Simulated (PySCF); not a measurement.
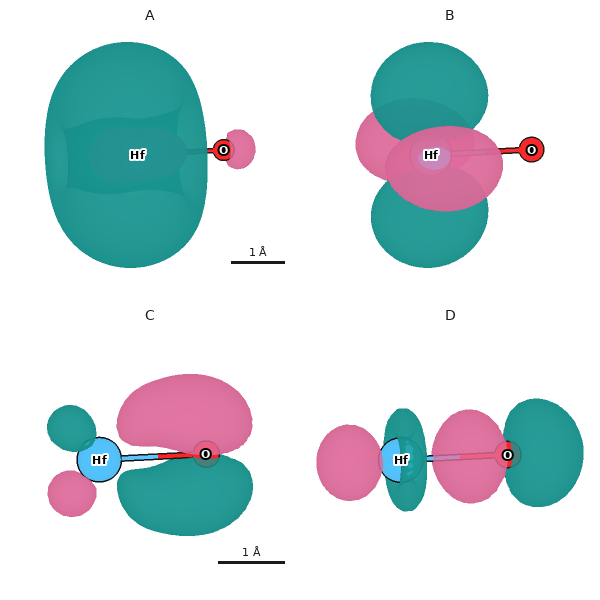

Figure 1: HfO (charge +1, doublet). Four frontier α-spin orbitals, each drawn at the value that holds 80 % of its norm (teal and pink are the two phases), in no order; of a degenerate pair one member is drawn.

Core potentials replace the inner electrons of Hf.

All numbers below come from PySCF 2.14.0, PBE0/def2-TZVPPD, non-relativistic Hamiltonian with scalar-relativistic core potentials where named, at a bond length of 1.692 Å.

### Name the orbitals and rank them from lowest to highest energy.

Orbital C: π, occupied in this spin, −15.82 eV; mainly on O (70 %).
Orbital D: σ, occupied in this spin, −15.68 eV; mainly on O (75 %).
Orbital A: σ, occupied in this spin, −12.25 eV; almost wholly on Hf.
Orbital B: δ, empty in this spin, −9.26 eV; almost wholly on Hf.
